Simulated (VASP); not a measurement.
# Which band structure is which?

CdCl₂ and CdI₂ in single layers of one structure, both calculated in VASP with the PBE functional and spin–orbit coupling. They differ in one element alone, Cl and I, which stand in one column of the periodic table. Each panel has its zero at its own valence-band top.

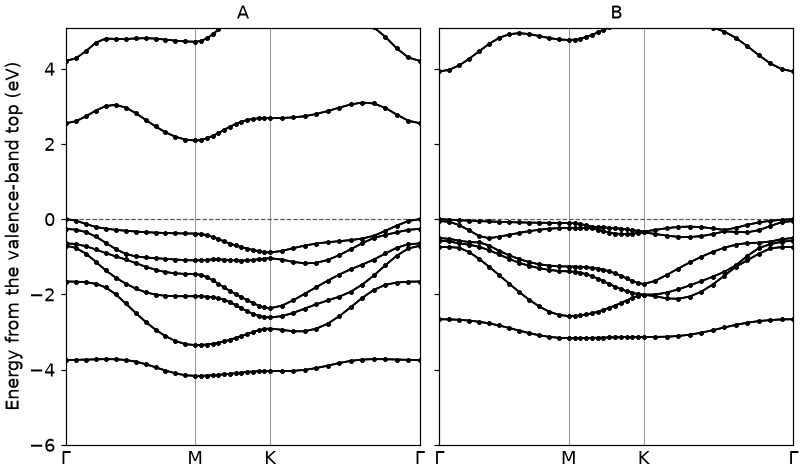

**Which panel shows which compound? The gap falls down the column in these runs.**

A is CdI₂ and B is CdCl₂.

| compound | a (Å) | gap on the path (eV) | kind | valence top | conduction bottom |
| --- | --- | --- | --- | --- | --- |
| CdCl₂ | 3.84 | 3.93 | direct | Γ | Γ |
| CdI₂ | 4.23 | 2.09 | indirect | Γ | M |

CdCl₂ is direct and CdI₂ is indirect. Spin–orbit coupling is included.

Run times and hardware (VASP, SCF and bands, PBE+D3(BJ), spin-orbit, 3 atoms, k-mesh 9×9×1, cutoff 360 eV), on shared hosts:

| formula | hardware | wall time |
| --- | --- | --- |
| CdCl2 | 4 MPI ranks of Intel Xeon Platinum 8259CL at 2.50GHz (Skylake/Cascade Lake) | 3.1 min |
| CdI2 | 4 MPI ranks of AMD EPYC 7R43 (Zen 3) | 1.9 min |
